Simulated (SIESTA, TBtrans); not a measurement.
# 3 layers of Ni in Cu(111), on the host's in-plane sites (relaxed at zero bias, lead layers held): electron transport, part 3 of 3

Which level of theory is enough for the transmission of 3 layers of Ni in Cu(111), on the host's in-plane sites (relaxed at zero bias, lead layers held)? The current runs along the third cell vector; the first and last atoms are layers of the leads.

SIESTA 5.4.2 and TBtrans 5.4.2; PBE, numerical atomic orbitals (DZP), PseudoDojo norm-conserving files converted to PSML; other levels are named step by step (the session's first sound run).

So far, conductance (G₀): step 5 (T(E) at 0 V, case PBE, DZP, periodic) 0.591.

In doubt: a PseudoDojo file used here is known to give poor structures and forces (steps 6, 7), which bears on pressures, cells, forces and phonons.

**6. Self-consistent junction, 0 V, case basis SZP**

This step: PBE, numerical atomic orbitals (SZP), PseudoDojo norm-conserving files converted to PSML; periodic run of the junction (SIESTA 5.4.2).

Changed here: basis SZP. A smaller basis is cheaper as a rule and a larger one more complete; the conductance shows what that is worth. The electrode was run again at this level first.

DEV.fdf

```
SystemLabel DEV
NumberOfAtoms 15
NumberOfSpecies 2
%block ChemicalSpeciesLabel
  1 29 Cu
  2 28 Ni
%endblock ChemicalSpeciesLabel
LatticeConstant 1.0 Ang
%block LatticeVectors
  2.573869 0.000000 0.000000
  1.286934 2.229036 0.000000
  0.000000 0.000000 30.920117
%endblock LatticeVectors
AtomicCoordinatesFormat Ang
%block AtomicCoordinatesAndAtomicSpecies
  0.000000 0.000000 1.050777 1
  1.286934 0.743012 3.152332 1
  2.573869 1.486024 5.253887 1
  0.000467 0.000270 7.282738 1
  1.288702 0.744031 9.322696 1
  2.572558 1.485267 11.394765 1
  -0.000481 -0.000278 13.465098 2
  1.286956 0.743024 15.457009 2
  2.573732 1.485944 17.447821 2
  -0.001113 -0.000635 19.512305 1
  1.287886 0.743561 21.586924 1
  2.572980 1.485511 23.632758 1
  0.000000 0.000000 25.666229 1
  1.286934 0.743012 27.767784 1
  2.573869 1.486024 29.869339 1
%endblock AtomicCoordinatesAndAtomicSpecies
%block DM.InitSpin
  7 0.70
  8 0.70
  9 0.70
%endblock DM.InitSpin
XC.Functional GGA
XC.Authors PBE
PAO.BasisSize SZP
PAO.EnergyShift 0.01 Ry
PAO.SplitNorm 0.15
Mesh.Cutoff 300 Ry
ElectronicTemperature 300 K
Spin polarized
MaxSCFIterations 200
SCF.MustConverge true
SCF.DM.Tolerance 0.0001
SCF.H.Tolerance 0.001 eV
SCF.Mixer.Method Pulay
SCF.Mixer.Weight 0.05
SCF.Mixer.History 10
WriteMullikenPop 1
%block kgrid.MonkhorstPack
  10 0 0 0.0
  0 10 0 0.0
  0 0 2 0.0
%endblock kgrid.MonkhorstPack
%block TS.Elecs
  Left
  Right
%endblock TS.Elecs
%block TS.Elec.Left
  HS ELEC.TSHS
  DM-init bulk
  chemical-potential Left
  semi-inf-direction -A3
  electrode-position 1
  bulk true
  Eta 0.0001 eV
  Out-of-core true
  tbt.Out-of-core false
%endblock TS.Elec.Left
%block TS.Elec.Right
  HS ELEC.TSHS
  DM-init bulk
  chemical-potential Right
  semi-inf-direction +A3
  electrode-position end -1
  bulk true
  Eta 0.0001 eV
  Out-of-core true
  tbt.Out-of-core false
%endblock TS.Elec.Right
%block TS.ChemPots
  Left
  Right
%endblock TS.ChemPots
%block TS.ChemPot.Left
  mu V/2
  contour.eq
    begin
      C-Left
      T-Left
    end
%endblock TS.ChemPot.Left
%block TS.Contour.C-Left
  part circle
  from -130.0 eV + V/2 to -10 kT + V/2
  points 40
  method g-legendre
%endblock TS.Contour.C-Left
%block TS.Contour.T-Left
  part tail
  from prev to inf
  points 10
  method g-fermi
%endblock TS.Contour.T-Left
%block TS.ChemPot.Right
  mu -V/2
  contour.eq
    begin
      C-Right
      T-Right
    end
%endblock TS.ChemPot.Right
%block TS.Contour.C-Right
  part circle
  from -130.0 eV - V/2 to -10 kT - V/2
  points 40
  method g-legendre
%endblock TS.Contour.C-Right
%block TS.Contour.T-Right
  part tail
  from prev to inf
  points 10
  method g-fermi
%endblock TS.Contour.T-Right
TS.Elecs.Neglect.Principal true
TS.Contours.Eq.Pole 2.5 eV
%block TS.Contours.nEq
  neq
%endblock TS.Contours.nEq
%block TS.Contour.nEq.neq
  part line
  from -|V|/2 - 5 kT to |V|/2 + 5 kT
  delta 0.02 eV
  method mid-rule
%endblock TS.Contour.nEq.neq
Diag.ParallelOverK true
SaveElectrostaticPotential true
DM.UseSaveDM true
SolutionMethod diagon
TS.HS.Save true
```

Run with:

```
OMP_NUM_THREADS=1 mpirun -n 4 siesta DEV.fdf > szp.scf0.out
```

What it wrote:

```text
[...]
initatomlists: Number of atoms, orbitals, and projectors:     15   195   270
siesta: k-grid: Number of k-points = 116
Attempting to read DM from file... Failed...
InitMesh: MESH = 24 x 24 x 324 = 186624
[...]
iscf     Eharris(eV)        E_KS(eV)     FreeEng(eV)     dDmax    Ef(eV) dHmax(eV)
[...]
scf:   47   -75588.049923   -75588.049924   -75588.067677  0.000011 -1.483062  0.003694
   scf:   48   -75588.049913   -75588.049918   -75588.067677  0.000064 -1.483028  0.002233
   scf:   49   -75588.049899   -75588.049909   -75588.067678  0.000110 -1.482978  0.001311
   scf:   50   -75588.049909   -75588.049909   -75588.067678  0.000085 -1.482996  0.000891
[...]
SCF Convergence by DM+H criterion
max |DM_out - DM_in|         :     0.0000847540
max |H_out - H_in|      (eV) :     0.0008910440
SCF cycle converged after 50 iterations
siesta:         Total =  -75588.049909
siesta:         Fermi =      -1.482996
Job completed
```

The job ended after 95 s (4 MPI ranks of AMD EPYC 7R13 (Zen 3), shared host; peak memory 0.82 GiB).

Numbers from this step:

| Item | Value |
| --- | --- |
| free energy | -75588.0677 eV |
| Fermi energy | -1.483 eV |
| orbitals | 195 |

Mulliken moment by atom:

| atom | Mulliken moment (μB) |
| --- | --- |
| Cu1 | -0.006 |
| Cu2 | -0.007 |
| Cu3 | -0.011 |
| Cu4 | -0.004 |
| Cu5 | -0.001 |
| Cu6 | -0.036 |
| Ni7 | 0.587 |
| Ni8 | 0.724 |
| Ni9 | 0.586 |
| Cu10 | -0.035 |
| Cu11 | -0.001 |
| Cu12 | -0.004 |
| Cu13 | -0.011 |
| Cu14 | -0.006 |
| Cu15 | -0.006 |

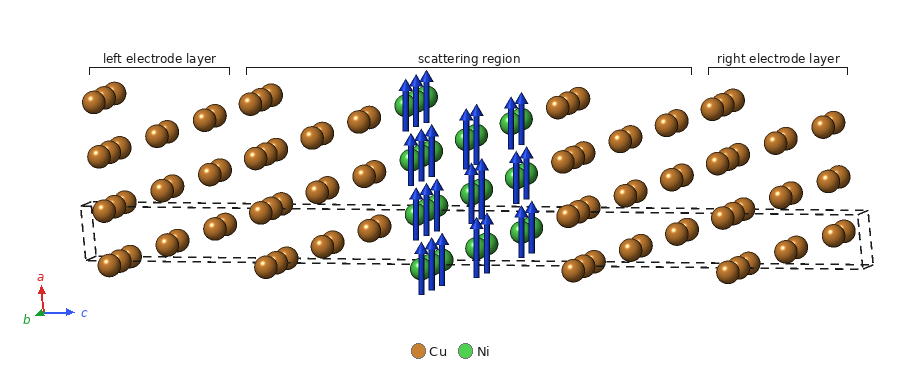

Mulliken moment as arrows, the longest 0.724 μB. Up and down stand for the sign. Arrows give size and sign along the axis of quantisation, drawn up and down the page. 3×2×1 cells are drawn. Some periodic images of atoms are drawn too.

**7. Transmission at zero bias, case basis SZP**

This step: PBE, numerical atomic orbitals (SZP), PseudoDojo norm-conserving files converted to PSML; Hamiltonian of the periodic cell between leads' self-energies (TBtrans 5.4.2).

TBT.fdf

```
TS.Voltage 0 eV
TBT.HS DEV.TSHS
%block TBT.k
  20 0 0 0.0
  0 20 0 0.0
  0 0 1 0.0
%endblock TBT.k
%block TBT.Contour.line
  from -1.02 eV to 1.02 eV
  delta 0.04 eV
  method mid-rule
%endblock TBT.Contour.line
TBT.T.Bulk true
TBT.DOS.Gf true
TBT.T.Eig 0
TBT.Elecs.Eta 0.0001 eV
%include DEV.fdf
```

Run with:

```
OMP_NUM_THREADS=1 mpirun -n 4 tbtrans TBT.fdf > szp.tbt0.out
```

What it wrote:

```text
[set-up: chosen lines alone; mixer, timer, moment and ruler lines and repeats of a warning are left out throughout]
                           *  WELCOME TO TBtrans  *
reinit: Reading from file TBT.fdf
reinit: System Label: DEV
tbt: Number of transport k-points = 202
tbt: Electronic temperature (reference)             =  300.0000 K
tbt: No applied bias
tbt:           >> Electrodes <<
tbt: >> Left
tbt:   Chemical shift                               =    0.000000 eV
tbt:   Electronic temperature                       =  300.000000 K
[...]
Left principal cell is perfect!
 Right principal cell is perfect!
Region (9): [A]-device
  [ 4 -- 12 ]
  [ 1 -- 3 ]
  [ 4 -- 6 ]
  [ 13 -- 15 ]
  [ 10 -- 12 ]
Region (4): [TRI] device region
tbt: [memory] sum of electrode and sparse: 3.090 MB
tbt: Estimated file size of DEV.TBT_UP.nc: 7.792 MB
[...]
Currents (ensure entire Fermi function window):
Left -> Right, V [V] / I [A]:  0.00000     V /  0.00000     A
Left -> Right, V [V] / P [W]:  0.00000     V /  0.00000     W
[...]
tbt: Estimated file size of DEV.TBT_DN.nc: 7.792 MB
[...]
Currents (ensure entire Fermi function window):
Left -> Right, V [V] / I [A]:  0.00000     V /  0.00000     A
Left -> Right, V [V] / P [W]:  0.00000     V /  0.00000     W
```

It took 37 s on 4 MPI ranks; peak memory 0.27 GiB.

This step gave:

```yaml
transmission_of_spin_up: 0.6423
transmission_of_spin_down: 0.5656
conductance: 0.6039 G₀
conductance_per_area: 8.16e14 S/m²
```

Each spin. The transmission by energy, zero at the Fermi level:

| energy (eV) | up | down |
| --- | --- | --- |
| -1.000 | 0.424 | 0.259 |
| -0.880 | 0.554 | 0.274 |
| -0.760 | 0.586 | 0.325 |
| -0.640 | 0.520 | 0.434 |
| -0.520 | 0.567 | 0.437 |
| -0.400 | 0.573 | 0.429 |
| -0.280 | 0.599 | 0.554 |
| -0.160 | 0.639 | 0.589 |
| -0.040 | 0.649 | 0.618 |
| 0.000 | 0.642 | 0.566 |
| 0.040 | 0.649 | 0.483 |
| 0.160 | 0.696 | 0.568 |
| 0.280 | 0.699 | 0.518 |
| 0.400 | 0.705 | 0.581 |
| 0.520 | 0.722 | 0.611 |
| 0.640 | 0.751 | 0.625 |
| 0.760 | 0.753 | 0.644 |
| 0.880 | 0.756 | 0.674 |
| 1.000 | 0.759 | 0.666 |

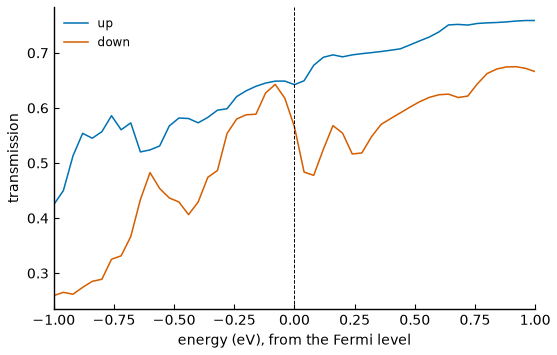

Transmission against energy.

The conductance is 0.604 G0, 2.2 % over that of the case PBE, DZP, periodic. Per area that is a resistance of 0.00123 Ω µm².

**8. The ladder of levels**

This step: transmission of one junction over levels of basis, functional and code, with cost (SIESTA post-processed).

The levels are set side by side. They share one geometry, unless a row names other leads, so they differ by the settings that each row names.

Times from shared hosts. Ladder, by row:

| level | program | T at E_F, sum over listed spins | conductance (G0) | r.m.s. of T(E) from the first row | core-minutes, all zero-bias steps |
| --- | --- | --- | --- | --- | --- |
| PBE, DZP, periodic | TBtrans | 1.183 | 0.5906 | 0 | 18.25 |
| basis SZP | TBtrans | 1.208 | 0.6039 | 0.03435 | 9.73 |

1e-10 stands for smaller values and for energies where a level's lead has no channel. The transmission by energy, zero at the Fermi level:

| energy (eV) | PBE, DZP, periodic | basis SZP |
| --- | --- | --- |
| -1.000 | 0.691 | 0.684 |
| -0.920 | 0.783 | 0.775 |
| -0.800 | 0.876 | 0.846 |
| -0.720 | 0.928 | 0.892 |
| -0.600 | 1.04 | 1.01 |
| -0.520 | 0.999 | 1.00 |
| -0.400 | 1.05 | 1.00 |
| -0.320 | 1.16 | 1.08 |
| -0.200 | 1.19 | 1.22 |
| -0.120 | 1.26 | 1.27 |
| -0.080 | 1.28 | 1.29 |
| 0.000 | 1.18 | 1.21 |
| 0.120 | 1.19 | 1.22 |
| 0.200 | 1.22 | 1.25 |
| 0.320 | 1.24 | 1.25 |
| 0.400 | 1.29 | 1.29 |
| 0.480 | 1.31 | 1.32 |
| 0.600 | 1.33 | 1.36 |
| 0.720 | 1.32 | 1.37 |
| 0.800 | 1.39 | 1.42 |
| 0.880 | 1.41 | 1.43 |
| 1.000 | 1.41 | 1.42 |

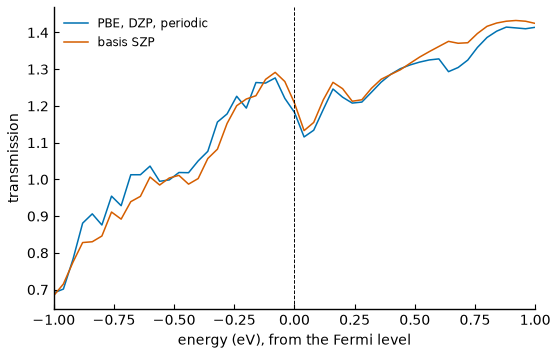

Transmission against energy.

**9. Results**

```yaml
conductance_pbe_dzp_periodic: 0.591 G₀
conductance_basis_szp: 0.604 G₀
largest_force_component_left_on_a_free_atom_in_the_relaxation_shown_at_its_settings: 0.0545 eV/Å
```

In words: The conductance is 0.591 G0 by PBE, DZP, periodic and spans 0.591 (PBE, DZP, periodic) to 0.604 G0 (basis SZP) over the 2 levels of the ladder counted here; side tests aren't counted. So the choice hardly matters here. In the case PBE, DZP, periodic the junction passes 74 % of what the lead's channels allow. Its spin polarisation (up − down)/(up + down) at the Fermi level is 6.9 %, and it runs from -0.68 to 14 % within 0.08 eV. Among rungs that give a conductance the cost spans 9.7 to 18 core-minutes on shared hosts, where costs within about 30 % count as alike and the number of cycles enters too; among the ladder's rungs the cheapest within 10 % of the conductance by PBE, DZP, periodic is basis SZP, a match at the Fermi level that need not hold over the whole curve. The transverse mesh and the energy step were not refined, so the conductance is not shown to be converged. The film keeps the host's in-plane lattice and layer stacking, a strained phase that need not be stable. Of the session's 8 records, 1 is not shown: repeated electrode runs and relaxations, cycles of the same form as earlier ones, some side tests of settings, or summaries that rest on unsound runs.

[Logs are printed without paths, hosts, clocks, repeated set-up lines and the standing remarks that a program may print on its own settings, such as how far it seeks lower states.]

[Hosts, paths, dates, database ids (printed as entryN), source tags and the programs' standing remarks are cut or masked in the printed files.]

[The hand estimate by Mott's formula is printed only where it lies within 25 % of the full integral.]
